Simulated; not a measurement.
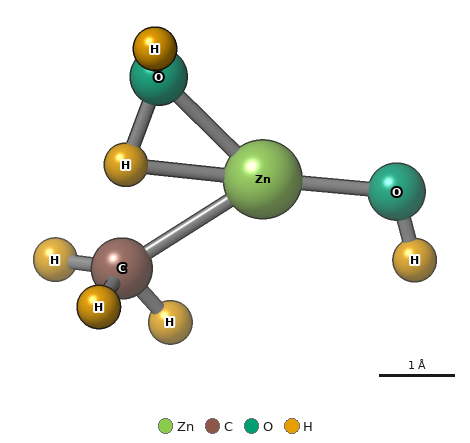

The input geometry (ball-and-stick view, seen at a tilt). Sticks mark near contacts. Bond lengths as drawn: C–H 1.11 to 1.12 Å, C–Zn 2.23 Å, H–O 0.97 to 1.26 Å, H–Zn 1.85 Å and O–Zn 1.80 to 1.98 Å.

Molecular dynamics of CH$_{6}$O$_{2}$Zn (part 1 of 4)

- system: CH$_{6}$O$_{2}$Zn
- method: RKS PBE/def2-SVP

It belongs to a series of runs on one base structure; here: dynamics from the highest image of the converged band.

The input
```yaml
crystal:
  periodic: [false, false, false]
  atoms:
    - { symbol: Zn, position_ang: [-0.843723, 0.328229, -0.357306] }
    - { symbol: C, position_ang: [0.952656, -0.811065, 0.319912] }
    - { symbol: O, position_ang: [-2.173582, 0.290194, -1.573451] }
    - { symbol: H, position_ang: [0.564685, 0.45724, 0.842345] }
    - { symbol: O, position_ang: [-0.149236, 1.45924, 1.114536] }
    - { symbol: H, position_ang: [0.438466, -1.653619, -0.201277] }
    - { symbol: H, position_ang: [1.893862, -0.633757, -0.238801] }
    - { symbol: H, position_ang: [1.201055, -1.221993, 1.32086] }
    - { symbol: H, position_ang: [-2.131553, -0.532624, -2.094756] }
    - { symbol: H, position_ang: [0.247467, 2.318252, 0.867838] }
basis:
  gaussian: { orbitals: def2-SVP }
hamiltonian:
  xc: pbe
md:
  timestep: 0.5
  n_steps: 200
  ensemble: nve
  temperature: 100.0
  initial_velocities: maxwell_boltzmann
  seed: 3999
```

Hardware: 2 threads of Intel Xeon (Granite Rapids), 16 GiB of memory available, shared host.

Launch command:
```bash
dft run input.yaml --threads 2 --pin off --max-ram 3072MiB --backend cpu --events-out ev --progress --plain --runs-dir out
```

Output
```
Engine: dft, x86_64-unknown-linux-gnu
Functional definition: PBE
  parameter kappa = 0.804
  parameter beta = 0.06672455060314922
  exchange = pbe_x(kappa = kappa, mu = beta*pi^2/3)
  correlation = pbe_c(beta = beta)
1150 factors; their error is unknown
mean field evaluation 1: about -53604.4258 eV, gradient 1.0e2 eV
mean field evaluation 2: about -53498.4464 eV, gradient 2.3e2 eV
mean field evaluation 4: about -53623.0855 eV, gradient 1.8e1 eV
mean field evaluation 8: about -53623.7295 eV, gradient 3.8e-1 eV
mean field evaluation 16: about -53623.6814 eV, gradient 1.3e-4 eV
mean field -53623.68139240 eV, -1970.6339437340 hartree, gradient 1.4e-5 eV, S^2 0.000000; 0 other end points of the search recorded, 0 dependent functions left out
the calculation of the forces begins
reference -53623.68144012 eV, -1970.6339454876 hartree; 29, 29 occupied and 74, 74 virtual orbitals, 1150 factors
md step     0: t =     0.00 fs  T =   100.0 K  F+E_penalty+E_count = -53623.68139240 eV  E_kin = 0.103408 eV  conserved = -53623.57798440 eV  (28 SCF iters)
these checks for a lower state are left out or cut short: starts, cluster_reference, orbital_swaps, neighbouring_geometries, increment
1150 factors; their error is unknown
mean field -53623.67763642 eV, -1970.6338057044 hartree, gradient 1.9e-5 eV, S^2 0.000000; 0 other end points of the search recorded, 0 dependent functions left out
the calculation of the forces begins
reference -53623.67768411 eV, -1970.6338074568 hartree; 29, 29 occupied and 74, 74 virtual orbitals, 1150 factors
md step     1: t =     0.50 fs  T =    96.5 K  F+E_penalty+E_count = -53623.67763642 eV  E_kin = 0.099743 eV  conserved = -53623.57789296 eV  (32 SCF iters)
[... from here on the SCF iterations and repeated set-up lines of each step are left out, up to the last step ...]
md step     2: t =     1.00 fs  T =    86.9 K  F+E_penalty+E_count = -53623.66750777 eV  E_kin = 0.089871 eV  conserved = -53623.57763654 eV  (32 SCF iters)
md step     3: t =     1.50 fs  T =    75.1 K  F+E_penalty+E_count = -53623.65501127 eV  E_kin = 0.077688 eV  conserved = -53623.57732353 eV  (32 SCF iters)
md step     4: t =     2.00 fs  T =    65.7 K  F+E_penalty+E_count = -53623.64500343 eV  E_kin = 0.067906 eV  conserved = -53623.57709768 eV  (33 SCF iters)
md step     5: t =     2.50 fs  T =    61.8 K  F+E_penalty+E_count = -53623.64098895 eV  E_kin = 0.063930 eV  conserved = -53623.57705849 eV  (32 SCF iters)
md step     6: t =     3.00 fs  T =    64.2 K  F+E_penalty+E_count = -53623.64360241 eV  E_kin = 0.066400 eV  conserved = -53623.57720217 eV  (32 SCF iters)
md step     7: t =     3.50 fs  T =    70.8 K  F+E_penalty+E_count = -53623.65064940 eV  E_kin = 0.073217 eV  conserved = -53623.57743267 eV  (32 SCF iters)
md step     8: t =     4.00 fs  T =    78.2 K  F+E_penalty+E_count = -53623.65854409 eV  E_kin = 0.080912 eV  conserved = -53623.57763205 eV  (32 SCF iters)
md step     9: t =     4.50 fs  T =    83.6 K  F+E_penalty+E_count = -53623.66412787 eV  E_kin = 0.086404 eV  conserved = -53623.57772386 eV  (32 SCF iters)
md step    10: t =     5.00 fs  T =    85.3 K  F+E_penalty+E_count = -53623.66589817 eV  E_kin = 0.088206 eV  conserved = -53623.57769214 eV  (32 SCF iters)
md step    11: t =     5.50 fs  T =    83.9 K  F+E_penalty+E_count = -53623.66431151 eV  E_kin = 0.086746 eV  conserved = -53623.57756543 eV  (32 SCF iters)
md step    12: t =     6.00 fs  T =    81.2 K  F+E_penalty+E_count = -53623.66136352 eV  E_kin = 0.083970 eV  conserved = -53623.57739315 eV  (32 SCF iters)
md step    13: t =     6.50 fs  T =    79.8 K  F+E_penalty+E_count = -53623.65979902 eV  E_kin = 0.082569 eV  conserved = -53623.57723037 eV  (32 SCF iters)
md step    14: t =     7.00 fs  T =    82.3 K  F+E_penalty+E_count = -53623.66222014 eV  E_kin = 0.085093 eV  conserved = -53623.57712671 eV  (32 SCF iters)
md step    15: t =     7.50 fs  T =    90.1 K  F+E_penalty+E_count = -53623.67028439 eV  E_kin = 0.093168 eV  conserved = -53623.57711601 eV  (31 SCF iters)
md step    16: t =     8.00 fs  T =   103.5 K  F+E_penalty+E_count = -53623.68417922 eV  E_kin = 0.106976 eV  conserved = -53623.57720307 eV  (31 SCF iters)
md step    17: t =     8.50 fs  T =   121.1 K  F+E_penalty+E_count = -53623.70258162 eV  E_kin = 0.125230 eV  conserved = -53623.57735206 eV  (29 SCF iters)
md step    18: t =     9.00 fs  T =   140.9 K  F+E_penalty+E_count = -53623.72324534 eV  E_kin = 0.145752 eV  conserved = -53623.57749338 eV  (31 SCF iters)
md step    19: t =     9.50 fs  T =   161.0 K  F+E_penalty+E_count = -53623.74409117 eV  E_kin = 0.166536 eV  conserved = -53623.57755501 eV  (31 SCF iters)
md step    20: t =    10.00 fs  T =   180.6 K  F+E_penalty+E_count = -53623.76429232 eV  E_kin = 0.186779 eV  conserved = -53623.57751310 eV  (31 SCF iters)
md step    21: t =    10.50 fs  T =   200.4 K  F+E_penalty+E_count = -53623.78460836 eV  E_kin = 0.207184 eV  conserved = -53623.57742441 eV  (30 SCF iters)
md step    22: t =    11.00 fs  T =   221.6 K  F+E_penalty+E_count = -53623.80651898 eV  E_kin = 0.229117 eV  conserved = -53623.57740214 eV  (30 SCF iters)
md step    23: t =    11.50 fs  T =   244.7 K  F+E_penalty+E_count = -53623.83055165 eV  E_kin = 0.253015 eV  conserved = -53623.57753651 eV  (29 SCF iters)
md step    24: t =    12.00 fs  T =   268.0 K  F+E_penalty+E_count = -53623.85497642 eV  E_kin = 0.277158 eV  conserved = -53623.57781834 eV  (29 SCF iters)
md step    25: t =    12.50 fs  T =   288.0 K  F+E_penalty+E_count = -53623.87597504 eV  E_kin = 0.297847 eV  conserved = -53623.57812853 eV  (29 SCF iters)
md step    26: t =    13.00 fs  T =   300.9 K  F+E_penalty+E_count = -53623.88944162 eV  E_kin = 0.311149 eV  conserved = -53623.57829256 eV  (29 SCF iters)
md step    27: t =    13.50 fs  T =   305.0 K  F+E_penalty+E_count = -53623.89356584 eV  E_kin = 0.315395 eV  conserved = -53623.57817056 eV  (29 SCF iters)
md step    28: t =    14.00 fs  T =   302.8 K  F+E_penalty+E_count = -53623.89082911 eV  E_kin = 0.313079 eV  conserved = -53623.57775028 eV  (29 SCF iters)
md step    29: t =    14.50 fs  T =   300.6 K  F+E_penalty+E_count = -53623.88801090 eV  E_kin = 0.310800 eV  conserved = -53623.57721112 eV  (29 SCF iters)
md step    30: t =    15.00 fs  T =   306.1 K  F+E_penalty+E_count = -53623.89338601 eV  E_kin = 0.316517 eV  conserved = -53623.57686902 eV  (29 SCF iters)
md step    31: t =    15.50 fs  T =   324.1 K  F+E_penalty+E_count = -53623.91206748 eV  E_kin = 0.335101 eV  conserved = -53623.57696671 eV  (29 SCF iters)
md step    32: t =    16.00 fs  T =   353.0 K  F+E_penalty+E_count = -53623.94253023 eV  E_kin = 0.365059 eV  conserved = -53623.57747132 eV  (29 SCF iters)
md step    33: t =    16.50 fs  T =   385.9 K  F+E_penalty+E_count = -53623.97713529 eV  E_kin = 0.399038 eV  conserved = -53623.57809727 eV  (29 SCF iters)
md step    34: t =    17.00 fs  T =   413.7 K  F+E_penalty+E_count = -53624.00633258 eV  E_kin = 0.427805 eV  conserved = -53623.57852715 eV  (28 SCF iters)
md step    35: t =    17.50 fs  T =   430.2 K  F+E_penalty+E_count = -53624.02344264 eV  E_kin = 0.444846 eV  conserved = -53623.57859626 eV  (29 SCF iters)
md step    36: t =    18.00 fs  T =   434.2 K  F+E_penalty+E_count = -53624.02728597 eV  E_kin = 0.448967 eV  conserved = -53623.57831920 eV  (28 SCF iters)
md step    37: t =    18.50 fs  T =   429.6 K  F+E_penalty+E_count = -53624.02210621 eV  E_kin = 0.444284 eV  conserved = -53623.57782239 eV  (28 SCF iters)
md step    38: t =    19.00 fs  T =   423.9 K  F+E_penalty+E_count = -53624.01566026 eV  E_kin = 0.438380 eV  conserved = -53623.57728022 eV  (29 SCF iters)
md step    39: t =    19.50 fs  T =   425.1 K  F+E_penalty+E_count = -53624.01646280 eV  E_kin = 0.439590 eV  conserved = -53623.57687287 eV  (29 SCF iters)
md step    40: t =    20.00 fs  T =   439.2 K  F+E_penalty+E_count = -53624.03091335 eV  E_kin = 0.454168 eV  conserved = -53623.57674570 eV  (29 SCF iters)
md step    41: t =    20.50 fs  T =   468.1 K  F+E_penalty+E_count = -53624.06100227 eV  E_kin = 0.484039 eV  conserved = -53623.57696285 eV  (29 SCF iters)
md step    42: t =    21.00 fs  T =   508.5 K  F+E_penalty+E_count = -53624.10332409 eV  E_kin = 0.525844 eV  conserved = -53623.57747975 eV  (29 SCF iters)
md step    43: t =    21.50 fs  T =   552.8 K  F+E_penalty+E_count = -53624.14980796 eV  E_kin = 0.571651 eV  conserved = -53623.57815742 eV  (29 SCF iters)
md step    44: t =    22.00 fs  T =   591.0 K  F+E_penalty+E_count = -53624.18996525 eV  E_kin = 0.611167 eV  conserved = -53623.57879817 eV  (29 SCF iters)
md step    45: t =    22.50 fs  T =   614.0 K  F+E_penalty+E_count = -53624.21410057 eV  E_kin = 0.634928 eV  conserved = -53623.57917241 eV  (29 SCF iters)
md step    46: t =    23.00 fs  T =   616.9 K  F+E_penalty+E_count = -53624.21697416 eV  E_kin = 0.637917 eV  conserved = -53623.57905709 eV  (29 SCF iters)
md step    47: t =    23.50 fs  T =   602.3 K  F+E_penalty+E_count = -53624.20113639 eV  E_kin = 0.622778 eV  conserved = -53623.57835869 eV  (29 SCF iters)
md step    48: t =    24.00 fs  T =   580.9 K  F+E_penalty+E_count = -53624.17796836 eV  E_kin = 0.600654 eV  conserved = -53623.57731398 eV  (30 SCF iters)
md step    49: t =    24.50 fs  T =   567.8 K  F+E_penalty+E_count = -53624.16367851 eV  E_kin = 0.587155 eV  conserved = -53623.57652323 eV  (28 SCF iters)
md step    50: t =    25.00 fs  T =   574.1 K  F+E_penalty+E_count = -53624.17023922 eV  E_kin = 0.593685 eV  conserved = -53623.57655395 eV  (29 SCF iters)
md step    51: t =    25.50 fs  T =   599.3 K  F+E_penalty+E_count = -53624.19716865 eV  E_kin = 0.619767 eV  conserved = -53623.57740120 eV  (29 SCF iters)
md step    52: t =    26.00 fs  T =   631.6 K  F+E_penalty+E_count = -53624.23165066 eV  E_kin = 0.653173 eV  conserved = -53623.57847727 eV  (30 SCF iters)
md step    53: t =    26.50 fs  T =   655.6 K  F+E_penalty+E_count = -53624.25711719 eV  E_kin = 0.677967 eV  conserved = -53623.57915012 eV  (29 SCF iters)
md step    54: t =    27.00 fs  T =   661.1 K  F+E_penalty+E_count = -53624.26280756 eV  E_kin = 0.683645 eV  conserved = -53623.57916233 eV  (28 SCF iters)
md step    55: t =    27.50 fs  T =   647.3 K  F+E_penalty+E_count = -53624.24804015 eV  E_kin = 0.669411 eV  conserved = -53623.57862867 eV  (29 SCF iters)
md step    56: t =    28.00 fs  T =   621.7 K  F+E_penalty+E_count = -53624.22076728 eV  E_kin = 0.642921 eV  conserved = -53623.57784616 eV  (29 SCF iters)
md step    57: t =    28.50 fs  T =   595.6 K  F+E_penalty+E_count = -53624.19304732 eV  E_kin = 0.615908 eV  conserved = -53623.57713925 eV  (28 SCF iters)
md step    58: t =    29.00 fs  T =   579.4 K  F+E_penalty+E_count = -53624.17591559 eV  E_kin = 0.599160 eV  conserved = -53623.57675584 eV  (29 SCF iters)
md step    59: t =    29.50 fs  T =   578.9 K  F+E_penalty+E_count = -53624.17541626 eV  E_kin = 0.598620 eV  conserved = -53623.57679645 eV  (29 SCF iters)
md step    60: t =    30.00 fs  T =   593.5 K  F+E_penalty+E_count = -53624.19094015 eV  E_kin = 0.613733 eV  conserved = -53623.57720755 eV  (30 SCF iters)
md step    61: t =    30.50 fs  T =   617.1 K  F+E_penalty+E_count = -53624.21600817 eV  E_kin = 0.638170 eV  conserved = -53623.57783805 eV  (30 SCF iters)
md step    62: t =    31.00 fs  T =   640.4 K  F+E_penalty+E_count = -53624.24070058 eV  E_kin = 0.662208 eV  conserved = -53623.57849255 eV  (28 SCF iters)
md step    63: t =    31.50 fs  T =   653.7 K  F+E_penalty+E_count = -53624.25490269 eV  E_kin = 0.675964 eV  conserved = -53623.57893889 eV  (30 SCF iters)
md step    64: t =    32.00 fs  T =   650.9 K  F+E_penalty+E_count = -53624.25206386 eV  E_kin = 0.673131 eV  conserved = -53623.57893251 eV  (29 SCF iters)
md step    65: t =    32.50 fs  T =   633.0 K  F+E_penalty+E_count = -53624.23287855 eV  E_kin = 0.654526 eV  conserved = -53623.57835222 eV  (30 SCF iters)
md step    66: t =    33.00 fs  T =   608.6 K  F+E_penalty+E_count = -53624.20673921 eV  E_kin = 0.629314 eV  conserved = -53623.57742532 eV  (29 SCF iters)
md step    67: t =    33.50 fs  T =   591.0 K  F+E_penalty+E_count = -53624.18790150 eV  E_kin = 0.611152 eV  conserved = -53623.57674995 eV  (29 SCF iters)
md step    68: t =    34.00 fs  T =   589.6 K  F+E_penalty+E_count = -53624.18650745 eV  E_kin = 0.609649 eV  conserved = -53623.57685886 eV  (29 SCF iters)
md step    69: t =    34.50 fs  T =   602.7 K  F+E_penalty+E_count = -53624.20091046 eV  E_kin = 0.623232 eV  conserved = -53623.57767860 eV  (28 SCF iters)
md step    70: t =    35.00 fs  T =   619.1 K  F+E_penalty+E_count = -53624.21875681 eV  E_kin = 0.640168 eV  conserved = -53623.57858881 eV  (29 SCF iters)
md step    71: t =    35.50 fs  T =   625.7 K  F+E_penalty+E_count = -53624.22602030 eV  E_kin = 0.647016 eV  conserved = -53623.57900391 eV  (30 SCF iters)
md step    72: t =    36.00 fs  T =   616.1 K  F+E_penalty+E_count = -53624.21585662 eV  E_kin = 0.637087 eV  conserved = -53623.57876971 eV  (30 SCF iters)
md step    73: t =    36.50 fs  T =   593.0 K  F+E_penalty+E_count = -53624.19130250 eV  E_kin = 0.613193 eV  conserved = -53623.57810996 eV  (30 SCF iters)
md step    74: t =    37.00 fs  T =   565.5 K  F+E_penalty+E_count = -53624.16215834 eV  E_kin = 0.584771 eV  conserved = -53623.57738752 eV  (30 SCF iters)
md step    75: t =    37.50 fs  T =   544.0 K  F+E_penalty+E_count = -53624.13947335 eV  E_kin = 0.562565 eV  conserved = -53623.57690835 eV  (29 SCF iters)
md step    76: t =    38.00 fs  T =   535.7 K  F+E_penalty+E_count = -53624.13072734 eV  E_kin = 0.553912 eV  conserved = -53623.57681563 eV  (29 SCF iters)
md step    77: t =    38.50 fs  T =   541.9 K  F+E_penalty+E_count = -53624.13746741 eV  E_kin = 0.560391 eV  conserved = -53623.57707638 eV  (29 SCF iters)
md step    78: t =    39.00 fs  T =   559.1 K  F+E_penalty+E_count = -53624.15567918 eV  E_kin = 0.578128 eV  conserved = -53623.57755155 eV  (30 SCF iters)
md step    79: t =    39.50 fs  T =   580.1 K  F+E_penalty+E_count = -53624.17790427 eV  E_kin = 0.599821 eV  conserved = -53623.57808354 eV  (30 SCF iters)
md step    80: t =    40.00 fs  T =   596.9 K  F+E_penalty+E_count = -53624.19580288 eV  E_kin = 0.617272 eV  conserved = -53623.57853121 eV  (30 SCF iters)
md step    81: t =    40.50 fs  T =   603.3 K  F+E_penalty+E_count = -53624.20257674 eV  E_kin = 0.623832 eV  conserved = -53623.57874451 eV  (29 SCF iters)
md step    82: t =    41.00 fs  T =   596.6 K  F+E_penalty+E_count = -53624.19545460 eV  E_kin = 0.616896 eV  conserved = -53623.57855895 eV  (29 SCF iters)
md step    83: t =    41.50 fs  T =   580.4 K  F+E_penalty+E_count = -53624.17810814 eV  E_kin = 0.600199 eV  conserved = -53623.57790899 eV  (30 SCF iters)
md step    84: t =    42.00 fs  T =   564.9 K  F+E_penalty+E_count = -53624.16123303 eV  E_kin = 0.584203 eV  conserved = -53623.57703042 eV  (30 SCF iters)
md step    85: t =    42.50 fs  T =   562.8 K  F+E_penalty+E_count = -53624.15851498 eV  E_kin = 0.582023 eV  conserved = -53623.57649236 eV  (30 SCF iters)
md step    86: t =    43.00 fs  T =   581.4 K  F+E_penalty+E_count = -53624.17802184 eV  E_kin = 0.601232 eV  conserved = -53623.57678936 eV  (29 SCF iters)
md step    87: t =    43.50 fs  T =   616.3 K  F+E_penalty+E_count = -53624.21510264 eV  E_kin = 0.637289 eV  conserved = -53623.57781333 eV  (29 SCF iters)
md step    88: t =    44.00 fs  T =   653.0 K  F+E_penalty+E_count = -53624.25410046 eV  E_kin = 0.675207 eV  conserved = -53623.57889375 eV  (29 SCF iters)
md step    89: t =    44.50 fs  T =   675.8 K  F+E_penalty+E_count = -53624.27824461 eV  E_kin = 0.698859 eV  conserved = -53623.57938514 eV  (29 SCF iters)
md step    90: t =    45.00 fs  T =   677.3 K  F+E_penalty+E_count = -53624.27945508 eV  E_kin = 0.700355 eV  conserved = -53623.57910011 eV  (29 SCF iters)
md step    91: t =    45.50 fs  T =   660.7 K  F+E_penalty+E_count = -53624.26153027 eV  E_kin = 0.683242 eV  conserved = -53623.57828851 eV  (29 SCF iters)
md step    92: t =    46.00 fs  T =   637.5 K  F+E_penalty+E_count = -53624.23660347 eV  E_kin = 0.659212 eV  conserved = -53623.57739171 eV  (29 SCF iters)
md step    93: t =    46.50 fs  T =   620.5 K  F+E_penalty+E_count = -53624.21841772 eV  E_kin = 0.641617 eV  conserved = -53623.57680094 eV  (29 SCF iters)
md step    94: t =    47.00 fs  T =   618.4 K  F+E_penalty+E_count = -53624.21620638 eV  E_kin = 0.639507 eV  conserved = -53623.57669963 eV  (29 SCF iters)
md step    95: t =    47.50 fs  T =   633.1 K  F+E_penalty+E_count = -53624.23168618 eV  E_kin = 0.654646 eV  conserved = -53623.57704068 eV  (29 SCF iters)
md step    96: t =    48.00 fs  T =   659.5 K  F+E_penalty+E_count = -53624.25961371 eV  E_kin = 0.681969 eV  conserved = -53623.57764457 eV  (28 SCF iters)
md step    97: t =    48.50 fs  T =   688.7 K  F+E_penalty+E_count = -53624.29053181 eV  E_kin = 0.712221 eV  conserved = -53623.57831086 eV  (29 SCF iters)
md step    98: t =    49.00 fs  T =   711.0 K  F+E_penalty+E_count = -53624.31406206 eV  E_kin = 0.735218 eV  conserved = -53623.57884440 eV  (30 SCF iters)
md step    99: t =    49.50 fs  T =   718.7 K  F+E_penalty+E_count = -53624.32220404 eV  E_kin = 0.743176 eV  conserved = -53623.57902839 eV  (29 SCF iters)
md step   100: t =    50.00 fs  T =   709.9 K  F+E_penalty+E_count = -53624.31278870 eV  E_kin = 0.734118 eV  conserved = -53623.57867047 eV  (30 SCF iters)
md step   101: t =    50.50 fs  T =   690.8 K  F+E_penalty+E_count = -53624.29215242 eV  E_kin = 0.714348 eV  conserved = -53623.57780488 eV  (30 SCF iters)
md step   102: t =    51.00 fs  T =   674.2 K  F+E_penalty+E_count = -53624.27407952 eV  E_kin = 0.697193 eV  conserved = -53623.57688607 eV  (31 SCF iters)
md step   103: t =    51.50 fs  T =   673.1 K  F+E_penalty+E_count = -53624.27263017 eV  E_kin = 0.696038 eV  conserved = -53623.57659242 eV  (30 SCF iters)
md step   104: t =    52.00 fs  T =   691.4 K  F+E_penalty+E_count = -53624.29216257 eV  E_kin = 0.714952 eV  conserved = -53623.57721061 eV  (29 SCF iters)
md step   105: t =    52.50 fs  T =   720.4 K  F+E_penalty+E_count = -53624.32329192 eV  E_kin = 0.744993 eV  conserved = -53623.57829908 eV  (29 SCF iters)
md step   106: t =    53.00 fs  T =   744.9 K  F+E_penalty+E_count = -53624.34936667 eV  E_kin = 0.770262 eV  conserved = -53623.57910495 eV  (28 SCF iters)
```

Run time: the PBE/def2-SVP dynamics run behind this (10 atoms in its input) needed 2.9 min (wall time) on 2 threads of Intel Xeon 6975P-C (Granite Rapids). The machine was shared, so the time is rough. The program was a development build.
